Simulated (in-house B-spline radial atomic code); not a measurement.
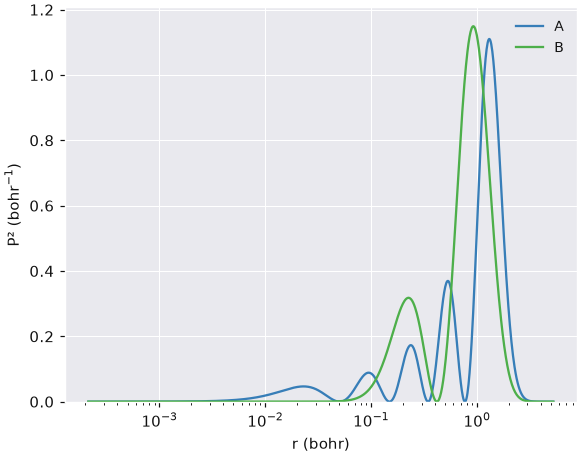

The Pu¹⁰⁺ ion in the configuration [Xe] 4f14 5d10 5f2 6s2 6p2 (open shells shared over both j by 2j + 1). Theory: Dirac-Coulomb PBE, spherical fractional occupations, Fermi nucleus, basis-set limit (computed with an in-house B-spline radial code).

The plot shows the radial probability densities P² (large components) of 5f7/2 and 6p1/2.

Which curve belongs to which orbital?

A is 6p1/2; B is 5f7/2. 5f7/2: outer maximum at 0.924 bohr, ⟨r⟩ = 1.07 bohr, 1 node, eigenvalue −139.8 eV; 6p1/2: outer maximum at 1.31 bohr, ⟨r⟩ = 1.37 bohr, 4 nodes, eigenvalue −159.2 eV.

The calculation behind this took 2.5 s of wall time on one thread (processor not recorded).
